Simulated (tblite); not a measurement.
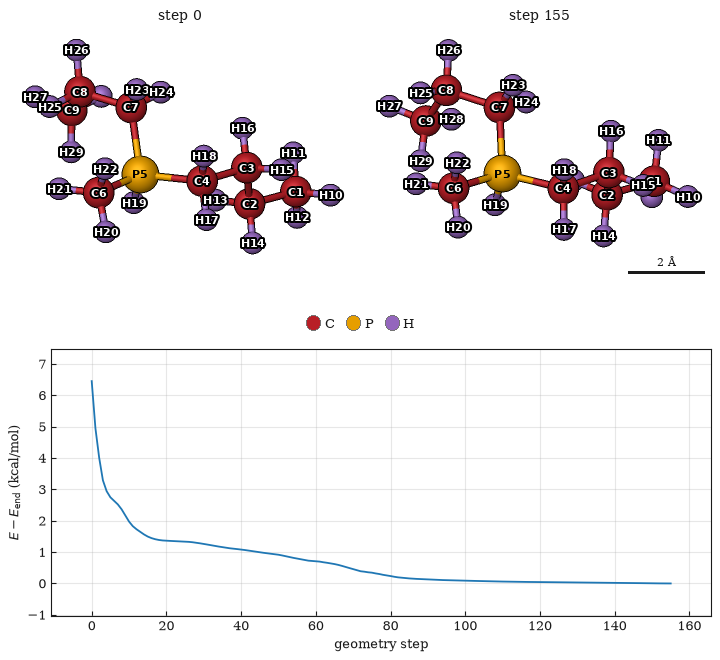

First and last geometry of a relaxation of C₈H₂₀P (charge +1), with the history of the run. Style: ball-and-stick. Shown from a free direction.

The calculation used GFN2-xTB geometry optimisation, gas phase (tblite 0.8.0). 

**What do the curves and the structures tell?**

It converged. The largest move after the best rigid fit is that of H28, 0.66 Å. Largest moves by element: H 0.66 Å, C 0.35 Å, P 0.11 Å. Near-neighbour distances that change, for instance: P5–H19 1.415 → 1.375 Å, P5–C7 1.794 → 1.816 Å, C4–P5 1.801 → 1.818 Å, C3–H16 1.107 → 1.092 Å. Among the angles between lasting bonds that change: C6–P5–H19 114.2° → 107.0°, C6–P5–C7 104.3° → 111.0°, C4–P5–C7 104.7° → 111.2°. After 155 geometry steps the energy has fallen by 6.45 kcal/mol.

```
step  E − E(0), kcal/mol
   0                0.00
   1               -1.51
   2               -2.44
   3               -3.16
   4               -3.51
   5               -3.70
   6               -3.82
   7               -3.93
   8               -4.09
   9               -4.28
  10               -4.48
  18               -5.07
  25               -5.12
  33               -5.26
  41               -5.39
  48               -5.50
  56               -5.68
  63               -5.79
  71               -6.03
  79               -6.20
  86               -6.30
  94               -6.34
 102               -6.37
 109               -6.39
 117               -6.40
 124               -6.41
 132               -6.42
 140               -6.43
 147               -6.44
 155               -6.45
```

The GFN2-xTB geometry optimisation behind this (29 atoms in its input) took 2 s (wall time) on one thread of AMD EPYC 7R43, with a peak memory of 0.18 GiB. The host was shared with other jobs.
